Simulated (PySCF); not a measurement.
# H8LaN3O: what the fields show

```xyz
13

La    0.2295   -0.2295    0.2978
N     1.3248    1.4746    1.4145
H     2.1683    1.9684    1.1168
H     1.0845    1.8847    2.3193
N    -1.4746   -1.3248    1.4145
H    -1.8847   -1.0845    2.3193
H    -1.9684   -2.1683    1.1168
N     1.3276   -1.3276   -1.4260
H     1.0794   -2.2253   -1.8474
H     2.2253   -1.0794   -1.8474
O    -1.1887    1.1887   -1.3792
H    -1.8588    1.8588   -1.2079
H    -1.1088    1.1088   -2.3360
```

Core potentials replace the inner electrons of La.

Level of theory: PySCF, RKS PBE0, La lcecp-1-SVP with ECP46, N def2-SVP, H def2-SVP, O def2-SVP; non-relativistic Hamiltonian with scalar-relativistic core potentials where named; density fitting.

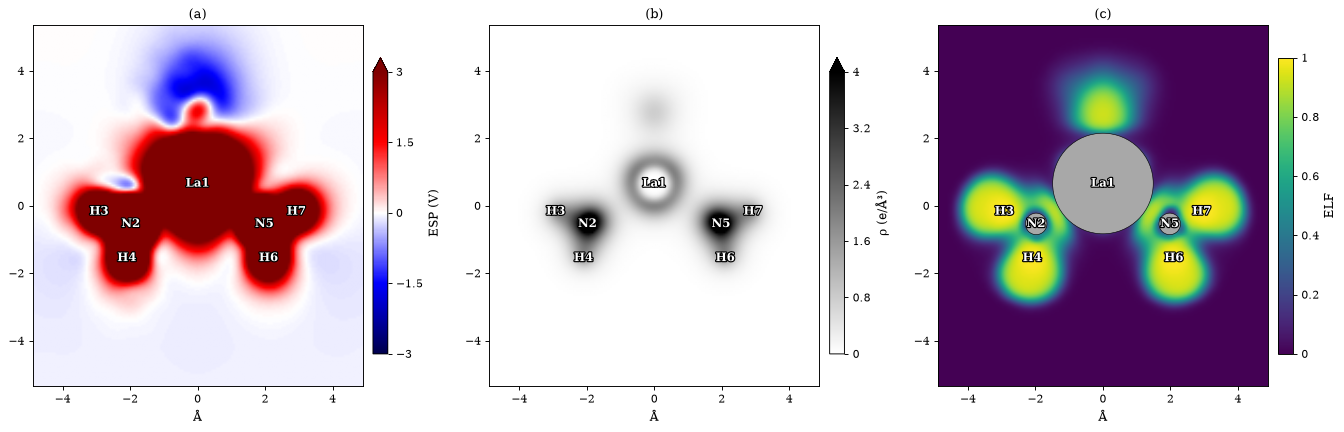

Figure 1. (a) molecular electrostatic potential; (b) electron density; (c) ELF on the plane of atoms N2, La1 and N5. Grey discs cover the atomic cores in the ELF map.

Q: Read the bonding off the picture.

A: The section cuts through La, N and H sites. La–N (2.31 Å): the density is about 0.56 e/Å³ at the midpoint; the ELF peaks at about 0.90 in the valence shell of N, 0.6 Å from its nucleus, and drops to about 0.25 between the two atoms; a largely ionic contact. N–H (1.02 Å): ρ at the midpoint is about 2.7 e/Å³; the ELF climbs to about 1 towards the hydrogen, as it does in any bond to H; an ordinary covalent bond to hydrogen. In this plane, outside the dense part of the molecule, the potential is most negative (−1.8 V) near N8, which lies off the plane.

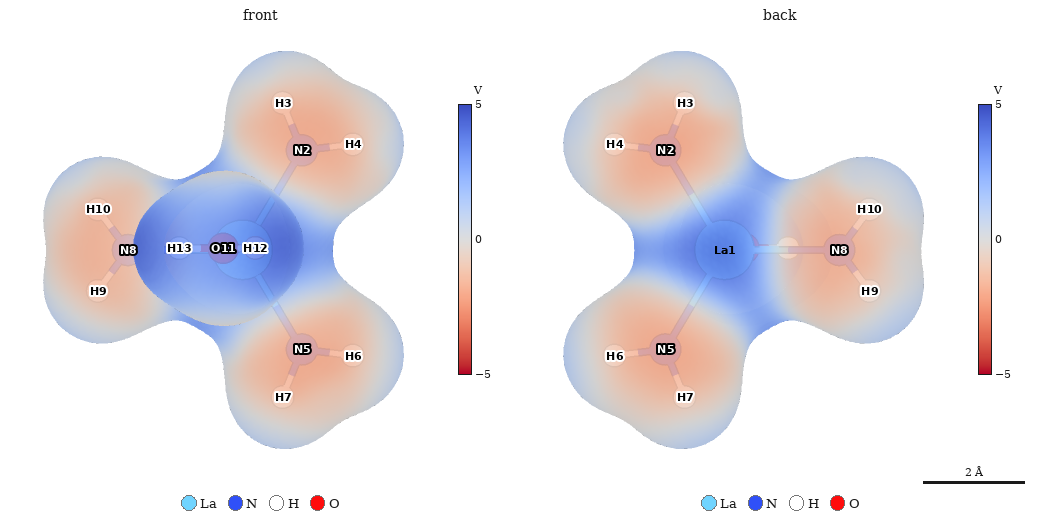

Figure 2. The electrostatic potential painted on the density surface at 0.004 e/bohr³, seen from the front and from behind; red is negative and blue positive.

Q: Where is the surface potential most negative and most positive?

A: The most negative region (about −1.9 V, or −44 kcal/mol for a unit charge) lies over N2 and N5, the most positive (about +4.1 V, or +95 kcal/mol for a unit charge) over La1, H12 and H13.

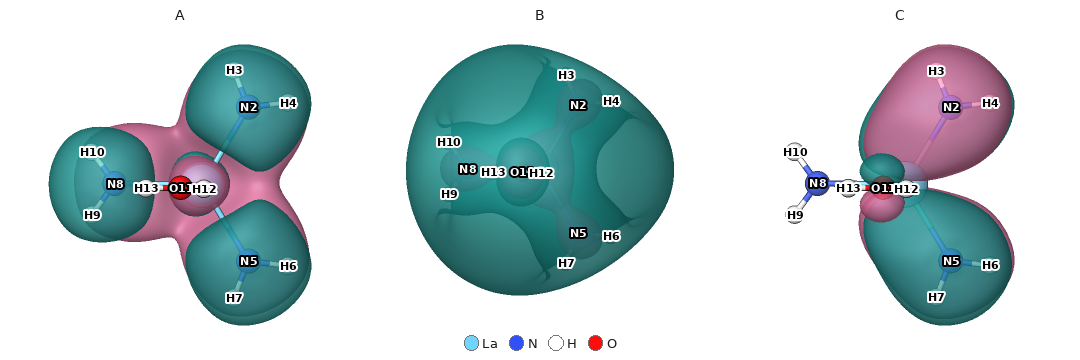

Figure 3. Three frontier orbitals at ±0.03 Å⁻³ᐟ² (teal and pink are the two phases), in no order.

Q: Order the three orbitals by energy and name them.

A: C is the HOMO−1 (−5.71 eV). By Hirshfeld shares it lies mainly on N2 (about 35 %) and N5 (about 35 %); largely a combination of lone pairs on N2 and N5. A is the HOMO (−5.39 eV). Its weight (Hirshfeld) is mainly on N2 (about 30 %), N5 (about 30 %), N8 (about 20 %) and La1 (about 15 %); largely a combination of lone pairs on N2, N5 and N8. B is the LUMO (−0.52 eV). It lies mainly on La1 (about 50 %), H12 (about 15 %), H13 (about 10 %) and O11 (about 10 %).

Q: What is the HOMO–LUMO gap?

A: 4.87 eV between the orbital energies.

Time and hardware: the PySCF run behind this (13 atoms in its input) took 32 s of wall time on 2 threads of Intel Xeon Platinum 8488C (Sapphire Rapids). The host was shared, so the time is rough.
